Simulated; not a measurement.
## Ge$_{2}$H$_{4}$Cl$_{2}$ (charge −1): single-point calculation

- system: Ge$_{2}$H$_{4}$Cl$_{2}$, charge −1, multiplicity 2
- method: UKS r2SCAN50/def2-SVP

The geometry comes from this level: PBE0-D4/def2-TZVP.

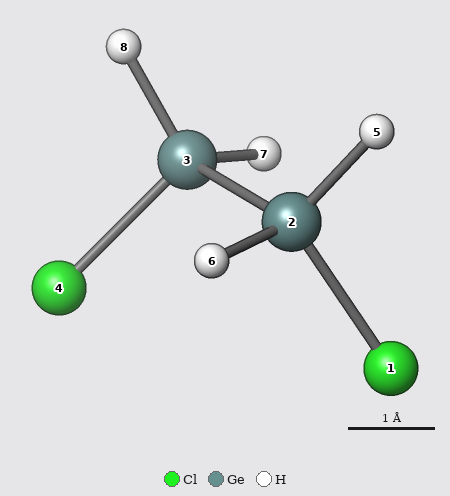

*The structure as given in the input (ball-and-stick view, seen at a tilt; atoms are numbered from 1 in the order of the input). Sticks mark near contacts.*

Bond lengths as drawn: Cl–Ge 2.16 Å, Ge–Ge 2.43 Å and Ge–H 1.53 to 1.54 Å.

**Outcome**

| quantity | value |
| --- | --- |
| outcome | refused by the program |
| hardware | 4 threads of Arm Neoverse V2, 23 GiB of memory available, shared host |

**What went wrong**

A setting was made wrong on purpose: periodic. The program refused the input: “YAML parse error: error: line 2 column 3: crystal: missing field `lattice` (a structure is typed as `lattice` and `atoms`, a molecule's as `atoms` in Å alone, or read from a run's directory, `checkpoint`) --> <input>:2:3 | 1 | crystal: 2 | periodic: [true, true, true] | ^ crystal: missing field `lattice` (a structure …”

**Input file**
```yaml
crystal:
  periodic: [true, true, true]
  atoms:
    - {symbol: Cl, position_ang: [-1.410893, 1.875451, -1.248571]}
    - {symbol: Ge, position_ang: [-0.206364, 1.133851, 0.380894]}
    - {symbol: Ge, position_ang: [0.215247, -1.212549, -0.080996]}
    - {symbol: Cl, position_ang: [1.567932, -1.275553, -1.760995]}
    - {symbol: H, position_ang: [-1.020282, 1.349046, 1.667050]}
    - {symbol: H, position_ang: [1.086205, 1.959639, 0.401585]}
    - {symbol: H, position_ang: [-1.059470, -1.957593, -0.496984]}
    - {symbol: H, position_ang: [0.919727, -1.929393, 1.082117]}
basis:
  gaussian: {orbitals: def2-SVP}
total_charge: -1
magnetization: {spin_polarized: true, initial_magnetization: 1}
hamiltonian: {xc: {name: r2SCAN50}}
accuracy: high
output: {forces: true}
```

Launched with:
```bash
dft run in.yaml --threads 4 --pin off --events-out ev --progress --plain --max-ram 10444MiB
```

**Output**
```
Error: YAML parse error: error: line 2 column 3: crystal: missing field `lattice` (a structure is typed as `lattice` and `atoms`, a molecule's as `atoms` in Å alone, or read from a run's directory, `checkpoint`)
 --> <input>:2:3
  |
1 | crystal:
2 |   periodic: [true, true, true]
  |   ^ crystal: missing field `lattice` (a structure is typed as `lattice` and `atoms`, a molecule's as `atoms` in Å alone, or read from a run's directory, `checkpoint`)
3 |   atoms:
4 |     - {symbol: Cl, position_ang: [-1.410893, 1.875451, -1.248571]}
  |
```

The run behind this (8 atoms in its input) lasted 0.05 s of wall time on 4 threads of Arm Neoverse V2. The machine was shared with other jobs. The program was a development build.
